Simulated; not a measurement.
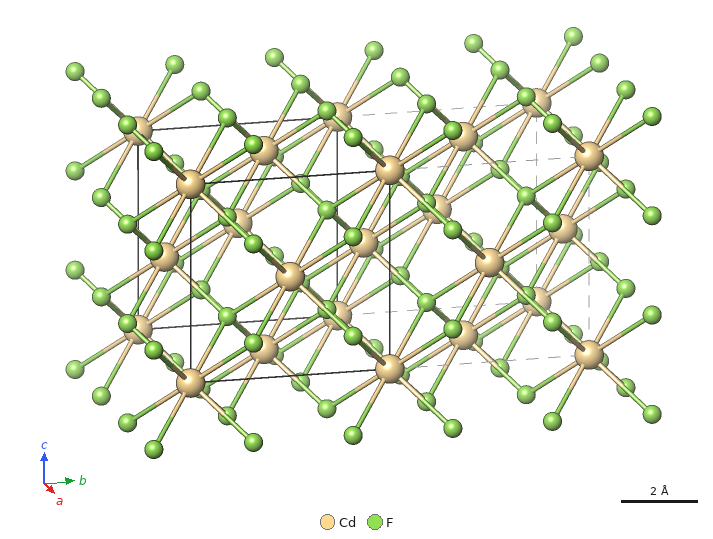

Ball-and-stick drawing of the structure, looking slightly off an axis. Solid lines give the conventional unit cell, repeated here 1×2×1 times. Some atoms of the next cells are drawn as well.

CdF2, space group Fm-3m (No. 225), a = 5.45 Å, b = 5.45 Å, c = 5.45 Å, α = 90.00°, β = 90.00°, γ = 90.00°.

Results below were computed with DFT PBE+D3(BJ), scalar-relativistic, plane waves, PAW; the settings were plane-wave cutoff 420 eV, k-points about 0.20 Å⁻¹ apart, no spin polarisation.

### Classify it as metallic or gapped, with the value.

A semiconductor at this level, with a gap of 2.99 eV on the k-mesh (the true edges may lie between mesh points, so the gap can be somewhat smaller).

The starting point was a structure type filled with these elements by a generator (whether the compound takes this form wasn't checked). Atoms and cell were optimised with DFT PBE+D3(BJ), scalar-relativistic, plane waves, PAW.

Cost: the PBE+D3(BJ) cell relaxation behind this (3 atoms in its input) took 20 s of wall time on one thread of Arm Neoverse V2, with a peak memory of 0.36 GiB. The host was shared, so the time is rough. The program was a development build.
